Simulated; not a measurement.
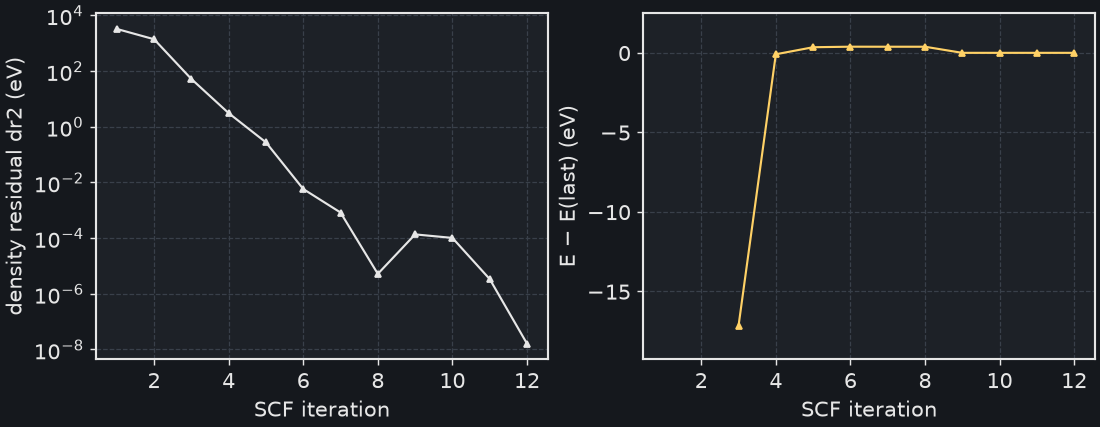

The plot shows the SCF iterations of a calculation: density residual dr2, Harris–Foulkes energy less its last value. The starting density is a sum of atomic densities corrected by a trained network. The first two energies lie far off the scale and aren't drawn.

LaTl3 (32 atoms in the cell), run with an electronic-structure code.

```
crystal:
  lattice:
    - [0.0, 0.0, -9.5933497621]
    - [0.0, -9.5933497621, 0.0]
    - [-9.5933497621, 0.0, 0.0]
  atoms:
    - { symbol: La, position: [0.5, 0.0, 0.0] }
    - { symbol: La, position: [1.0, 0.0, 0.0] }
    - { symbol: La, position: [0.5, 0.5, 0.0] }
    - { symbol: La, position: [1.0, 0.5, 0.0] }
    - { symbol: La, position: [0.5, 0.0, 0.5] }
    - { symbol: La, position: [1.0, 0.0, 0.5] }
    - { symbol: La, position: [0.5, 0.5, 0.5] }
    - { symbol: La, position: [1.0, 0.5, 0.5] }
    - { symbol: Tl, position: [0.25, 0.25, 0.0] }
    - { symbol: Tl, position: [0.75, 0.25, 0.0] }
    - { symbol: Tl, position: [0.25, 0.75, 0.0] }
    - { symbol: Tl, position: [0.75, 0.75, 0.0] }
    - { symbol: Tl, position: [0.25, 0.25, 0.5] }
    - { symbol: Tl, position: [0.75, 0.25, 0.5] }
    - { symbol: Tl, position: [0.25, 0.75, 0.5] }
    - { symbol: Tl, position: [0.75, 0.75, 0.5] }
    - { symbol: Tl, position: [0.5, 0.25, 0.25] }
    - { symbol: Tl, position: [1.0, 0.25, 0.25] }
    - { symbol: Tl, position: [0.5, 0.75, 0.25] }
    - { symbol: Tl, position: [1.0, 0.75, 0.25] }
    - { symbol: Tl, position: [0.5, 0.25, 0.75] }
    - { symbol: Tl, position: [1.0, 0.25, 0.75] }
    - { symbol: Tl, position: [0.5, 0.75, 0.75] }
    - { symbol: Tl, position: [1.0, 0.75, 0.75] }
    - { symbol: Tl, position: [0.25, 0.5, 0.25] }
    - { symbol: Tl, position: [0.75, 0.5, 0.25] }
    - { symbol: Tl, position: [0.25, 1.0, 0.25] }
    - { symbol: Tl, position: [0.75, 1.0, 0.25] }
    - { symbol: Tl, position: [0.25, 0.5, 0.75] }
    - { symbol: Tl, position: [0.75, 0.5, 0.75] }
    - { symbol: Tl, position: [0.25, 1.0, 0.75] }
    - { symbol: Tl, position: [0.75, 1.0, 0.75] }
basis:
  ecutwfc: "80 eV"
  xc_grid: 2
kpoints:
  mp_grid: { grid: [2, 2, 2], shift: [0.5, 0.5, 0.5] }
hamiltonian:
  xc: pbesol
scf:
  occupations: { method: gaussian, width: 0.05 }
  max_iter: 75
output:
  forces: true
  eigenvalues: true
  stress: true
```

Launched with:
```bash
dft run input.yaml --threads 8 --pin off --max-ram 14336MiB --backend cpu --events-out ev --progress --plain --runs-dir out
```

Did the calculation converge?

The run converged; it took 12 iterations. The residual comes down, with one marked jump up, by a factor of about 25, at step 9.

Read the residual at the first and at the last step drawn.

It starts near 3 × 10³ and ends near 2 × 10⁻⁸ eV.

Is anything amiss with this input?

The input holds a fault (a cutoff far too low). The SCF closed all the same, which doesn't make the results meaningful for the real system.

The run behind this (32 atoms in its input) took 1.4 s of wall time on 8 threads of Arm Neoverse V2, with a peak memory of 0.42 GiB. The host was shared, so the time is rough. The program was a development build.
